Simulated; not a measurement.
# Structural relaxation of random alloy of the zinc-blende GaP-GaAs line, x = 0.625 (64 atoms), part 2 of 3

How does random alloy of the zinc-blende GaP-GaAs line, x = 0.625 (64 atoms) relax, and what do bonds, charges and levels look like afterwards?

Kohn-Sham DFT, PBE, PAW (set soft_2), plane waves.

The cell: 32 Ga, 12 P and 20 As. The host structure and its lattice constant were typed by rule, without a check against the phase diagram. Only the Γ point is sampled in the main run, in a cell whose shortest periodic width is 11 Å.

So far. Step 3 (Cell and atoms relaxed): The relaxation changed the energy by -14.6 meV/atom, and atoms moved by 0.059 Å r.m.s., 0.11 Å at most.

## (4) Structure statistics after relaxation

Bonds before and after, by the cutoffs listed below:

| pair | bonds before | bonds after | mean before (Å) | mean after (Å) | spread before (Å) | spread after (Å) |
| --- | --- | --- | --- | --- | --- | --- |
| Ga-As | 80 | 80 | 2.451 | 2.475 | 0.028 | 0.008 |
| Ga-P | 48 | 48 | 2.451 | 2.410 | 0.024 | 0.010 |

Density 4.70 g/cm³, 22.65 Å³ an atom.

Pair distribution functions g(r), in bins of 0.2 Å:

| r (Å) | total | Ga-Ga | Ga-As | Ga-P | As-As | As-P | P-P |
| --- | --- | --- | --- | --- | --- | --- | --- |
| 2.30 | 0.35 | 0.00 | 0.00 | 1.86 | 0.00 | 0.00 | 0.00 |
| 2.50 | 5.65 | 0.00 | 11.75 | 10.45 | 0.00 | 0.00 | 0.00 |
| 2.70 | 0.00 | 0.00 | 0.00 | 0.00 | 0.00 | 0.00 | 0.00 |
| 2.90 | 0.00 | 0.00 | 0.00 | 0.00 | 0.00 | 0.00 | 0.00 |
| 3.10 | 0.00 | 0.00 | 0.00 | 0.00 | 0.00 | 0.00 | 0.00 |
| 3.30 | 0.00 | 0.00 | 0.00 | 0.00 | 0.00 | 0.00 | 0.00 |
| 3.50 | 0.00 | 0.00 | 0.00 | 0.00 | 0.00 | 0.00 | 0.00 |
| 3.70 | 0.00 | 0.00 | 0.00 | 0.00 | 0.00 | 0.00 | 0.00 |
| 3.90 | 2.96 | 5.61 | 0.00 | 0.00 | 2.56 | 7.30 | 12.75 |
| 4.10 | 3.80 | 7.88 | 0.00 | 0.00 | 11.05 | 5.95 | 1.49 |
| 4.30 | 0.00 | 0.00 | 0.00 | 0.00 | 0.00 | 0.00 | 0.00 |
| 4.50 | 0.12 | 0.00 | 0.34 | 0.07 | 0.00 | 0.00 | 0.00 |
| 4.70 | 4.77 | 0.00 | 9.40 | 9.76 | 0.00 | 0.00 | 0.00 |
| 4.90 | 0.02 | 0.00 | 0.08 | 0.00 | 0.00 | 0.00 | 0.00 |
| 5.10 | 0.00 | 0.00 | 0.00 | 0.00 | 0.00 | 0.00 | 0.00 |
| 5.30 | 0.00 | 0.00 | 0.00 | 0.00 | 0.00 | 0.00 | 0.00 |
| 5.50 | 0.20 | 0.58 | 0.00 | 0.00 | 0.19 | 0.31 | 0.00 |
| 5.70 | 1.49 | 2.79 | 0.00 | 0.00 | 3.06 | 3.29 | 3.00 |
| 5.90 | 0.00 | 0.00 | 0.00 | 0.00 | 0.00 | 0.00 | 0.00 |
| 6.10 | 2.03 | 0.00 | 3.78 | 4.54 | 0.00 | 0.00 | 0.00 |
| 6.30 | 0.81 | 0.00 | 1.91 | 1.16 | 0.00 | 0.00 | 0.00 |
| 6.50 | 0.00 | 0.00 | 0.00 | 0.00 | 0.00 | 0.00 | 0.00 |
| 6.70 | 0.01 | 0.02 | 0.00 | 0.00 | 0.00 | 0.00 | 0.00 |
| 6.90 | 4.21 | 7.92 | 0.00 | 0.00 | 8.62 | 9.32 | 8.33 |
| 7.10 | 0.29 | 1.07 | 0.00 | 0.00 | 0.12 | 0.10 | 0.00 |
| 7.30 | 2.25 | 0.00 | 4.55 | 4.44 | 0.00 | 0.00 | 0.00 |
| 7.50 | 0.41 | 0.00 | 0.79 | 0.90 | 0.00 | 0.00 | 0.00 |
| 7.70 | 0.00 | 0.00 | 0.00 | 0.00 | 0.00 | 0.00 | 0.00 |

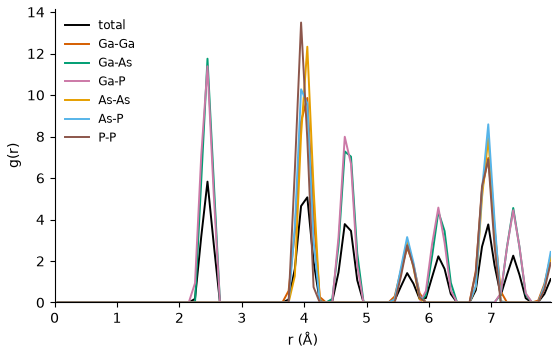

Pair distribution functions, lightly smoothed.

Bonds by pair of elements; cutoffs follow the first minimum of g(r), held within bounds set by covalent radii, and pairs that aren't listed don't count as bonded:

| pair A-B | cutoff (Å) | bonds | mean length (Å) | spread (Å) | shortest (Å) | B about A | A about B |
| --- | --- | --- | --- | --- | --- | --- | --- |
| Ga-As | 2.88 | 80 | 2.48 | 0.008 | 2.46 | 2.5 | 4 |
| Ga-P | 2.83 | 48 | 2.41 | 0.01 | 2.39 | 1.5 | 4 |

How many atoms have how many bonded neighbours:

| element | mean | 4 |
| --- | --- | --- |
| As | 4 | 20 |
| Ga | 4 | 32 |
| P | 4 | 12 |

Bond angles, per cent of each kind in bins of 5°:

| angle (°) | Ga-As-Ga | As-Ga-P | As-Ga-As | Ga-P-Ga | P-Ga-P |
| --- | --- | --- | --- | --- | --- |
| 105–110 | 71.7 | 53.4 | 93.4 | 76.4 | 25.0 |
| 110–115 | 28.3 | 46.6 | 6.6 | 23.6 | 75.0 |

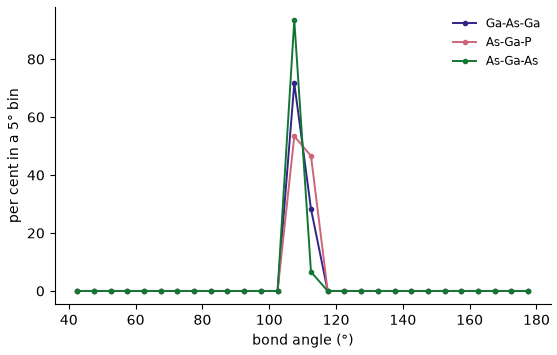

Distributions of the most common bond angles.

Bond angles (no mean is given where the spread exceeds 20°):

| angle | count | mean (°) | spread (°) |
| --- | --- | --- | --- |
| Ga-As-Ga | 120 | 110 | 1.1 |
| As-Ga-P | 88 | 110 | 1.1 |
| As-Ga-As | 76 | 109 | 1.1 |
| Ga-P-Ga | 72 | 110 | 1.1 |
| P-Ga-P | 28 | 111 | 1 |

Rings of the network by King's shortest-path rule, up to 12 atoms, one path for each pair of neighbours; H, halogens, alkali and alkaline-earth atoms are left out, and the last column divides by all other atoms, bonded or not:

| ring size (atoms) | rings | per network atom |
| --- | --- | --- |
| 6 | 126 | 1.97 |

For some of the pairs, g(r) has its first main peak near 4.00 Å (Ga-Ga), 2.48 Å (Ga-As), 2.42 Å (Ga-P), 4.02 Å (As-As), 4.00 Å (As-P) and 3.97 Å (P-P). With the cutoffs above, all As atoms have 4, all Ga atoms have 4 and all P atoms have 4 bonded neighbours. The Ga-As-Ga angle averages 110° with a spread of 1.1°. All rings counted have 6 atoms.

## (5) Single point at the relaxed geometry

One more single point at the end of the walk gives the fuller output and checks the residual forces.

The input, input.yaml:

```yaml
crystal:
  lattice:
    - [11.31834, 0.00164, -0.00128]
    - [0.00164, 11.31645, 0.00194]
    - [-0.00128, 0.00194, 11.31833]
  atoms:
    - { symbol: Ga, position: [0.99669, 0.00259, 0.00382] }
    - { symbol: P, position: [0.12295, 0.12369, 0.12393] }
    - { symbol: Ga, position: [0.00281, 0.24675, 0.24608] }
    - { symbol: As, position: [0.12392, 0.37632, 0.37282] }
    [... 54 atom lines left out ...]
    - { symbol: Ga, position: [0.50051, 0.7572, 0.7506] }
    - { symbol: P, position: [0.62742, 0.87618, 0.87629] }
    - { symbol: Ga, position: [0.75369, 0.50479, 0.75432] }
    - { symbol: P, position: [0.87624, 0.62669, 0.8774] }
    - { symbol: Ga, position: [0.75064, 0.75117, 0.4931] }
    - { symbol: As, position: [0.8741, 0.87432, 0.62518] }
kpoints:
  mp_grid: { grid: [1, 1, 1] }
hamiltonian:
  xc: pbe
scf:
  occupations: { method: fermi_dirac, width: 0.025 }
output:
  forces: true
  stress: true
  populations: true
  dos:
    method: { smearing: { sigma: 0.08 } }
    de: 0.05
    projected: { site_lists: { As: [As], Ga: [Ga], P: [P] } }
  eigenvalues: true
  write_density: true
  write_potential: true
  volumetric_format: npy
```

Command:

```bash
$ dft run input.yaml --threads 4 --pin off --max-ram 8192MiB --backend cpu --events-out ev --progress --plain --runs-dir out
```

Numbers of over 12 decimals in the logs are rounded to 6 here.

Output:

```text
[...]
Crystal: 64 atoms, lattice volume = 1449.690 Å³
Basis set: ecut = 420 eV, 28353 PW (Γ), exchange–correlation on 160×160×160 points (8 copies of the dense FFT grid, shifted against one another)
Bands: 466, of which v1, the nominal top of the filled ones, is band 388 counted from 1 (387 counted from 0)
Symmetry: 1 space group operations
[...]
k-points: 1
[...]
SCF iter   1: F=—  HF=-227265.825729 eV  |F-HF|=—  |Δ(HF+E_count)|=         —  Δρ=1.90e-3  dr2=3.47e-2  ethr=1.77e-3  ⟨swp⟩=7.0  Hψ=1849  notcnv=0  defer=14
[...]
SCF iter   9: F=-227265.778750 eV  HF=-227265.778750 eV  |F-HF|=1.09e-8  |Δ(HF+E_count)|=   4.07e-9  Δρ=8.04e-7  dr2=9.28e-9  ethr=1.29e-11  ⟨swp⟩=17.0  Hψ=4268  notcnv=0
SCF 1 converged in 9 iterations: F = -227265.778750 eV  dr2 = 9.28e-9
[...]
SCF converged after 9 iterations
Free energy (F): -227265.778750 eV
[...]
Internal energy: -227265.778740 eV  (E = F + TS)
E sigma→0 (E₀):  -227265.778745 eV
Entropy (-TS):   -0.000010 eV (-0.000 meV/atom)
Fermi energy:    7.637466 eV
[...]
--- Forces (eV/Å), atoms counted from 1 ---
  atom   1  Ga    -0.00235605    -0.00401757     0.00774986
  atom   2  P     -0.00672955     0.00022370     0.00147909
  atom   3  Ga     0.00046410     0.00297694    -0.00988579
  atom   4  As     0.00055626     0.00174902    -0.00341314
  atom   5  Ga     0.00786702     0.00808123    -0.00406951
  atom   6  As    -0.00200903    -0.00771393    -0.00229312
  atom   7  Ga     0.00449019     0.00693700     0.00308924
  atom   8  As    -0.00027517    -0.00531850    -0.00137601
  atom   9  Ga    -0.00337785    -0.00444755    -0.01093630
  atom  10  As    -0.00025632    -0.00440908     0.00761028
  atom  11  Ga    -0.00197814     0.01099107     0.00113762
  atom  12  P     -0.00368397     0.00166023     0.00199981
  atom  13  Ga     0.00697082     0.00004796    -0.01362439
  atom  14  As    -0.00744791    -0.00700061     0.00178348
[...]
atom  63  Ga     0.00078122     0.00813072    -0.00009466
  atom  64  As     0.00300781    -0.00106677    -0.00468230
  max |Σ_I F_I| component: 1.23e-6 eV/Å
--- Stress (GPa, compression-positive) ---
       -0.025154      -0.013057       0.010338
       -0.013057      -0.011384      -0.015531
        0.010338      -0.015531      -0.025033
  P = ⅓ Tr σ = -0.0205 GPa (-0.205 kbar)
--- Band table (eV) ---
[...]
--- Löwdin populations: 64 sites ---
  site symbol       q [e]
     0     Ga     12.9183
     1      P      5.0296
     2     Ga     12.9250
[...]
63     As     15.0471
  spilling = 0.001734 (of n_electrons = 776.000000)
```

Elapsed: 38 s, on 4 threads of Intel Xeon Platinum 8259CL at 2.50GHz (Skylake/Cascade Lake), shared host; peak memory 2.2 GiB; 2.3 min of CPU time.

Read from the output:

```yaml
free_energy: -227265.7787 eV
free_energy_per_atom: -3551.0278 eV/atom
scf_cycles: 9
pressure: -0.02052 GPa
r_m_s_force_component: 0.0048 eV/Å
longest_force: 0.01944 eV/Å
fermi_energy: 7.637 eV
spacing_of_highest_filled_and_lowest_empty_level: 0.6108 eV
spilling_of_the_projection: 0.001734
```

Löwdin charges by element (they lack the spilled electrons, 0.021 e an atom on average):

| element | coordination | atoms | mean charge (e) | spread | least | most |
| --- | --- | --- | --- | --- | --- | --- |
| As | all | 20 | -0.0451 | 0.0014 | -0.0476 | -0.0415 |
| Ga | all | 32 | 0.0819 | 0.0041 | 0.0734 | 0.0913 |
| P | all | 12 | -0.0311 | 0.0016 | -0.0351 | -0.0296 |

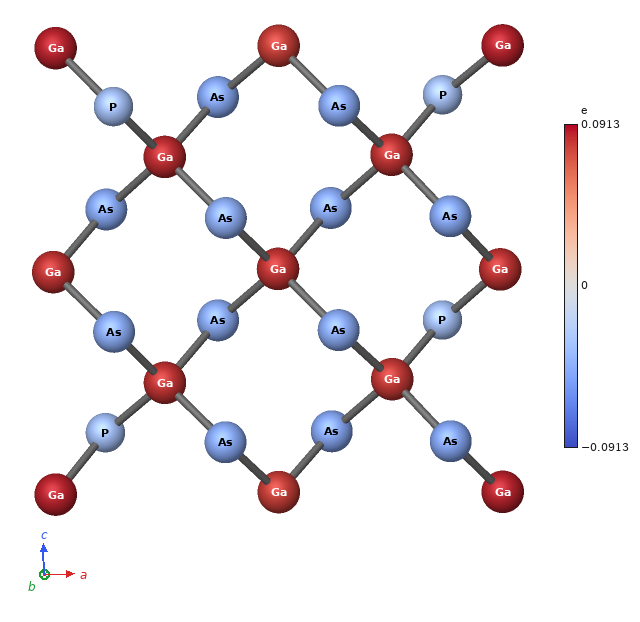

Atoms coloured by Löwdin charge. Drawn is a slice 5 Å thick, seen along the normal of the ac plane.

Density of states as counts of states in windows of 1 eV (from the Fermi level), total and the larger projections:

| from (eV) | to (eV) | total | Ga p | As p | P p | Ga s | As s | P s |
| --- | --- | --- | --- | --- | --- | --- | --- | --- |
| -14 | -13 | 0.0 | 0.0 | 0.0 | 0.0 | 0.0 | 0.0 | 0.0 |
| -13 | -12 | 2.0 | 0.0 | 0.0 | 0.0 | 0.8 | 0.8 | 0.3 |
| -12 | -11 | 33.2 | 7.0 | 0.7 | 0.4 | 5.9 | 14.5 | 3.8 |
| -11 | -10 | 27.3 | 6.7 | 0.2 | 0.1 | 1.9 | 9.1 | 8.4 |
| -10 | -9 | 1.5 | 0.4 | 0.0 | 0.0 | 0.0 | 0.3 | 0.7 |
| -9 | -8 | 0.0 | 0.0 | 0.0 | 0.0 | 0.0 | 0.0 | 0.0 |
| -8 | -7 | 2.9 | 0.0 | 0.6 | 0.7 | 1.6 | 0.0 | 0.0 |
| -7 | -6 | 23.1 | 1.6 | 6.0 | 4.0 | 11.1 | 0.2 | 0.1 |
| -6 | -5 | 24.0 | 2.3 | 5.9 | 4.0 | 8.7 | 1.7 | 1.1 |
| -5 | -4 | 12.0 | 0.4 | 2.8 | 2.4 | 3.9 | 1.4 | 1.0 |
| -4 | -3 | 48.7 | 17.8 | 17.3 | 11.5 | 1.2 | 0.2 | 0.1 |
| -3 | -2 | 20.4 | 6.5 | 7.3 | 6.4 | 0.0 | 0.0 | 0.0 |
| -2 | -1 | 55.0 | 14.7 | 26.8 | 12.8 | 0.0 | 0.0 | 0.0 |
| -1 | 0 | 6.0 | 0.7 | 3.6 | 1.6 | 0.0 | 0.0 | 0.0 |
| 0 | 1 | 10.0 | 1.9 | 0.5 | 0.4 | 4.1 | 1.7 | 1.2 |
| 1 | 2 | 24.0 | 9.0 | 3.3 | 2.0 | 5.2 | 1.2 | 0.8 |
| 2 | 3 | 32.9 | 10.6 | 5.2 | 3.3 | 6.5 | 2.5 | 1.6 |
| 3 | 4 | 10.9 | 5.9 | 1.3 | 1.0 | 1.0 | 0.3 | 0.3 |
| 4 | 5 | 42.7 | 16.6 | 8.3 | 5.7 | 4.3 | 0.2 | 0.1 |

Between -26 and -14 eV lie 320 more states.

The stored curve holds about 576 of the 776 electrons; the rest, give or take the few that broadening carries across the Fermi level, lie in deeper levels below its range.

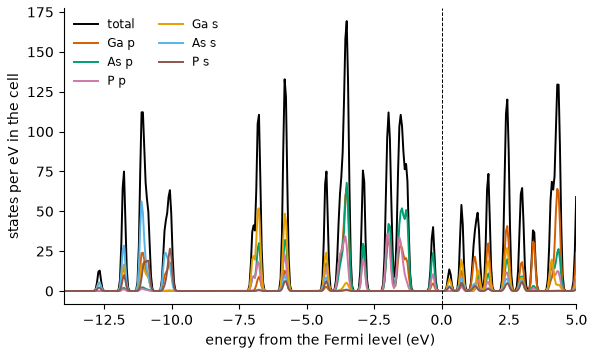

Total and projected density of states, with the broadening of the input.

The levels nearest the highest filled one (over half full), pooled over k-points and spins:

| level less the highest filled one (eV) | occupation |
| --- | --- |
| -0.962 | 2 |
| -0.954 | 2 |
| -0.930 | 2 |
| -0.0118 | 2 |
| -0.0114 | 2 |
| 0 | 2 |
| 0.611 | 0 |
| 1.05 | 0 |
| 1.06 | 0 |
| 1.07 | 0 |
| 1.07 | 0 |
| 1.49 | 0 |

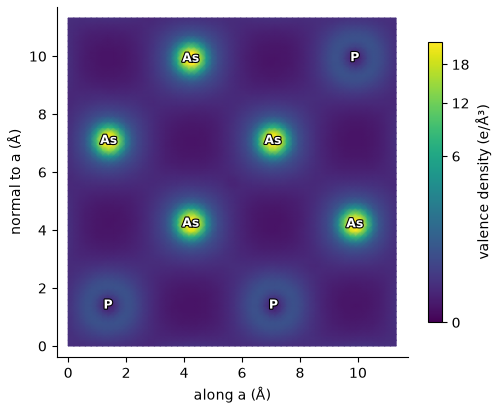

Valence density in the ac plane at fractional y = 0.122, with atoms of P and As within 0.2 Å of it. It is the smooth field of the valence electrons, not physical close to the nuclei. The colour scale is stretched toward low values.

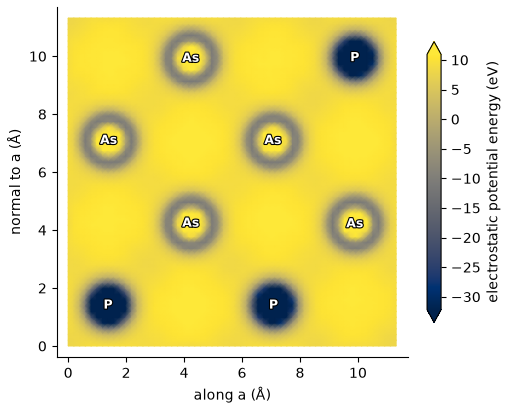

Electrostatic potential energy in the ac plane at fractional y = 0.122, with atoms of P and As within 0.2 Å of it. With pseudopotentials it is smooth inside the atoms' cores, unlike the true potential.

Mean Löwdin charges: As -0.05, Ga +0.08, P -0.03 e. Charges this small depend on the projection, at times even in sign.

The surroundings of Ga15, picked at random, nearest first, numbered as they follow in the input and with coordinates relative to it.

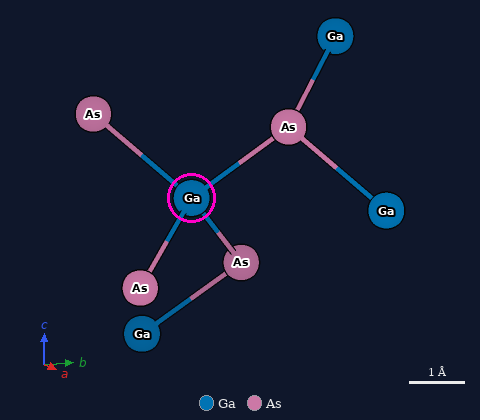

The atoms of the table, within 4.0 Å (arrows a, b, c point along x, y, z); some may hide others; the central atom is ringed.

| atom | x | y | z | distance (Å) | bonds | Löwdin charge (e) |
| --- | --- | --- | --- | --- | --- | --- |
| Ga15 | 0.00 | 0.00 | 0.00 | 0.00 | 4 | 0.08 |
| As16 | 1.40 | 1.41 | 1.43 | 2.45 | 4 | -0.04 |
| As10 | -1.42 | -1.43 | 1.43 | 2.47 | 4 | -0.04 |
| As4 | -1.43 | 1.42 | -1.43 | 2.47 | 4 | -0.04 |
| As6 | 1.42 | -1.45 | -1.42 | 2.48 | 4 | -0.04 |
| Ga57 | 2.82 | 2.84 | 0.01 | 4.00 | 4 | 0.08 |
| Ga29 | -0.05 | 2.79 | 2.87 | 4.00 | 4 | 0.08 |
| Ga3 | -2.80 | -0.04 | -2.87 | 4.01 | 4 | 0.07 |

The column of bonds counts only the pairs Ga-As within 2.88 Å, Ga-P within 2.83 Å; other neighbours, such as metal atoms beside each other in a compound, aren't counted, and periodic images can show an atom twice.

## (6) K-mesh 2×2×2

A denser mesh tests the sampling of the Brillouin zone.

input.yaml: that of step 5 with these lines changed.

```diff
@@ -8,3 +8,3 @@
 kpoints:
-  mp_grid: { grid: [1, 1, 1] }
+  mp_grid: { grid: [2, 2, 2] }
 hamiltonian:
@@ -22,4 +22 @@
   eigenvalues: true
-  write_density: true
-  write_potential: true
-  volumetric_format: npy
```

Output:

```text
[...]
Crystal: 64 atoms, lattice volume = 1449.690 Å³
Basis set: ecut = 420 eV, 28353 PW (Γ), exchange–correlation on 160×160×160 points (8 copies of the dense FFT grid, shifted against one another)
Bands: 466, of which v1, the nominal top of the filled ones, is band 388 counted from 1 (387 counted from 0)
Symmetry: 1 space group operations
[...]
k-points: 8
[...]
SCF iter   1: F=—  HF=-227271.385840 eV  |F-HF|=—  |Δ(HF+E_count)|=         —  Δρ=1.60e-3  dr2=6.50e-2  ethr=1.77e-3  ⟨swp⟩=6.4  Hψ=13975  notcnv=0  defer=177
[...]
SCF iter   7: F=—  HF=-227271.331483 eV  |F-HF|=—  |Δ(HF+E_count)|=   1.15e-6  Δρ=5.64e-6  dr2=5.19e-7  ethr=1.39e-9  ⟨swp⟩=2.5  Hψ=6358  notcnv=0  defer=552
SCF iter   8: F=-227271.331484 eV  HF=-227271.331484 eV  |F-HF|=4.85e-8  |Δ(HF+E_count)|=   1.16e-6  Δρ=1.72e-6  dr2=4.48e-8  ethr=1.29e-11  ⟨swp⟩=13.0  Hψ=22351  notcnv=0
SCF 1 converged in 8 iterations: F = -227271.331484 eV  dr2 = 4.48e-8
[...]
SCF converged after 8 iterations
Free energy (F): -227271.331484 eV
[...]
Internal energy: -227271.331483 eV  (E = F + TS)
E sigma→0 (E₀):  -227271.331483 eV
Entropy (-TS):   -0.000001 eV (-0.000 meV/atom)
Fermi energy:    7.594611 eV
[...]
Σ components = -227271.331484   (vs F -227271.331484, Δ=0.00e0)
--- Forces (eV/Å), atoms counted from 1 ---
  atom   1  Ga    -0.01648064     0.00937008     0.02303618
  atom   2  P     -0.00024772     0.00690380     0.00891573
  atom   3  Ga     0.01655092    -0.01258527    -0.02321136
  atom   4  As     0.00192589    -0.00637291     0.00461998
[...]
atom  64  As     0.00364751    -0.00021391    -0.00352323
  max |Σ_I F_I| component: 2.18e-6 eV/Å
--- Stress (GPa, compression-positive) ---
       -0.223009      -0.013542       0.010053
       -0.013542      -0.208417      -0.015946
        0.010053      -0.015946      -0.222908
  P = ⅓ Tr σ = -0.2181 GPa (-2.181 kbar)
--- Band table (eV; the first three rows and the last of 8) ---
[...]
--- Löwdin populations: 64 sites ---
  site symbol       q [e]
     0     Ga     12.9405
     1      P      5.0076
     2     Ga     12.9482
[...]
63     As     15.0217
  spilling = 0.001798 (of n_electrons = 776.000000)
```

Run time: 5.9 min. Hardware: 4 threads; peak memory 6.2 GiB; 19 min of CPU time.

The program notes that it cut back its work space to fit the memory limit.

Geometry and reference: those of the single point at the relaxed geometry.

Forces differ from those of the single point at the relaxed geometry by 11 meV/Å r.m.s.; the energy by -87 meV/atom, the pressure by -0.20 GPa and the gap by +0.015 eV. It took 5.9 min and 8 cycles; the reference's time can't be set against it, since the two runs asked for unlike analyses.

(Continued in part 3 of 3.)

[Logs are printed without paths, hosts, clocks, repeated set-up lines and the standing remarks that a program may print on its own settings, such as how far it seeks lower states.]

[Hosts, paths, dates, database ids (printed as entryN), source tags and the programs' standing remarks are cut or masked in the printed files.]
